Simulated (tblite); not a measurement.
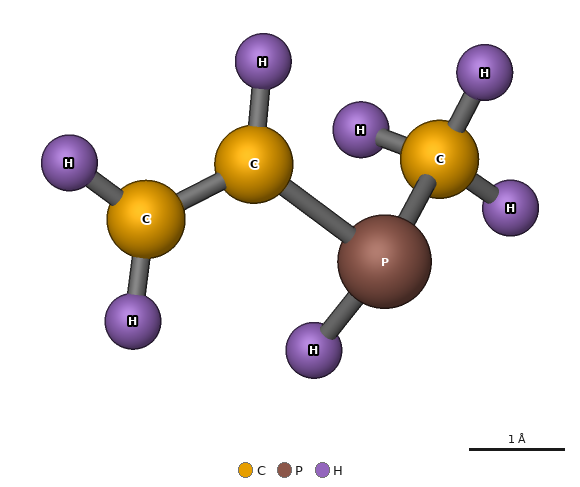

Starting structure of C$_{3}$H$_{7}$P. Style: ball-and-stick. Shown from a free direction.

Method: tblite 0.8.0, GFN2-xTB geometry optimisation, gas phase.

```xyz
11

C     2.0760   -0.1346   -0.5074
C     0.9355   -0.4042    0.1474
P    -0.2741    0.9329    0.4829
C    -1.8440    0.0151    0.2119
H     2.3009    0.8615   -0.8646
H     2.7937   -0.9123   -0.6982
H     0.7641   -1.4185    0.5064
H    -0.2157    1.6185   -0.7577
H    -1.8350   -0.5184   -0.7394
H    -2.6989    0.6931    0.2327
H    -1.9971   -0.7306    1.0135
```

Where does the relaxation end?

Answer. H5 moves most after the best rigid fit: 0.36 Å. Largest moves by element: H 0.36 Å, P 0.20 Å, C 0.15 Å. Some distances before and after: C1–C2 1.342 → 1.323 Å, P3–C4 1.839 → 1.857 Å, P3–H8 1.419 → 1.401 Å, C2–P3 1.834 → 1.817 Å. Bond angles that change, for instance: P3–C2–H7 121.0° → 114.1°, C1–C2–P3 120.2° → 125.3°, C2–P3–H8 99.5° → 95.6°. After 59 geometry steps the energy has fallen by 0.091 eV.

Final geometry:

```xyz
11

C     1.9546   -0.1727   -0.5891
C     0.9491   -0.3420    0.2538
P    -0.2852    0.9212    0.6815
C    -1.7949   -0.0140    0.1383
H     2.0911    0.7499   -1.1304
H     2.6852   -0.9450   -0.7701
H     0.8449   -1.2683    0.8083
H    -0.1397    1.6604   -0.4994
H    -1.6549   -0.4586   -0.8451
H    -2.6401    0.6708    0.1158
H    -2.0047   -0.7990    0.8639
```

After the run, drawn alike:

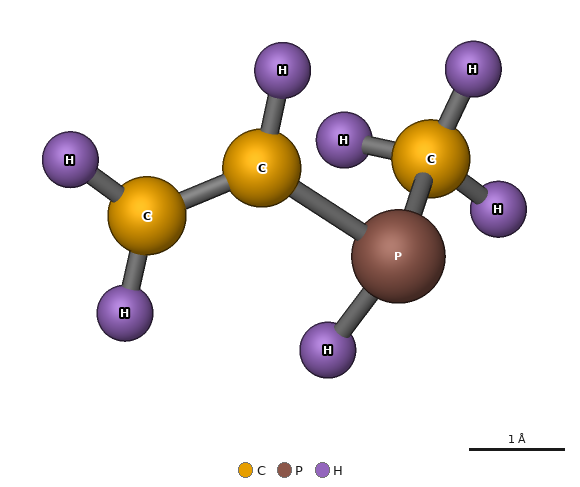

The GFN2-xTB geometry optimisation behind this (11 atoms in its input) needed 0.15 s of wall time on one thread of Arm Neoverse V2, with a peak memory of 0.18 GiB. The host was shared with other jobs.
